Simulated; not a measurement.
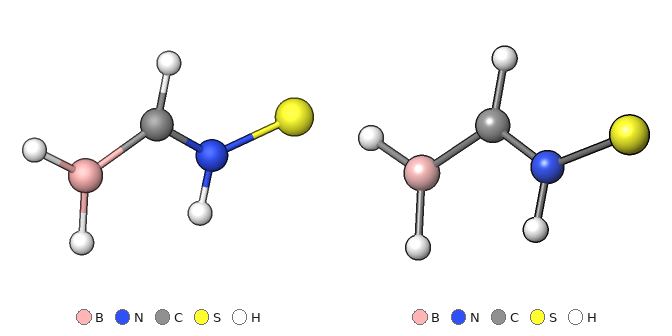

Both panels show the same species.

Computed geometry: PBE0-D4/def2-TZVP optimisation. No frequency run is at hand to confirm it as a minimum.

Description:

The molecule is CH4BNS. This geometry has Cs symmetry. All atoms lie on one plane. Coordination: 1 B trigonal planar; 1 N trigonal planar; 1 C trigonal planar.

Timing: the PBE0-D4/def2-TZVP run behind this (8 atoms in its input) took 22 s of wall time on 2 threads of Arm Neoverse V1. The host was shared with other jobs. The program was a development build.
